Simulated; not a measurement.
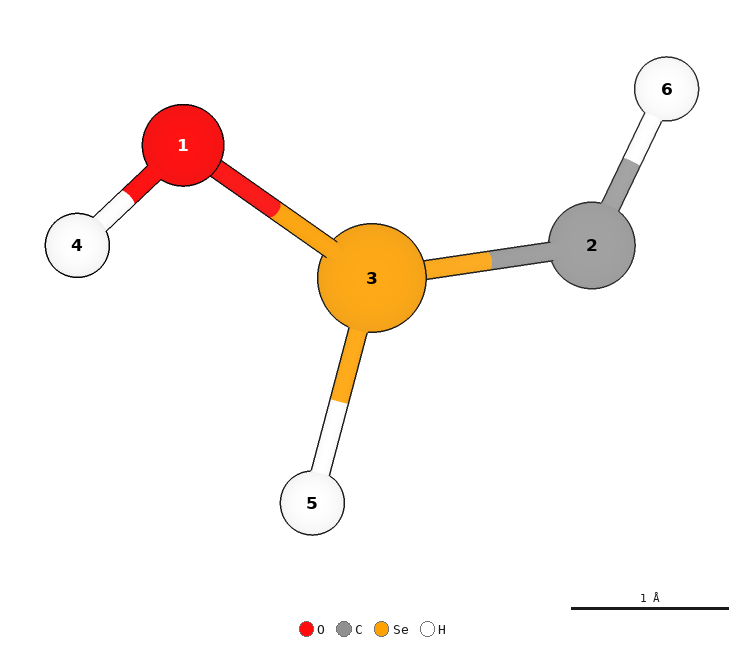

Orthographic view with a scale bar. State: charge +1, singlet. The computed structure is the end point of a PBE-D4/def2-SVP optimisation. No frequency run is at hand to confirm it as a minimum.

Give an XYZ file in the frame of the picture: x to the right, y up, z towards the viewer, origin at the mean of the atomic positions.

```xyz
6
CH3OSe
O   -1.18   0.68   1.02
C    1.44   0.04  -1.03
Se   0.03  -0.17  -0.06
H   -1.86   0.04   1.36
H   -0.35  -1.61  -0.13
H    1.92   1.04  -1.15
```

Time and hardware: the run behind this (6 atoms in its input) took 11 s (wall time) on 2 threads of Arm Neoverse V1. The host was shared with other jobs. The program was a development build.
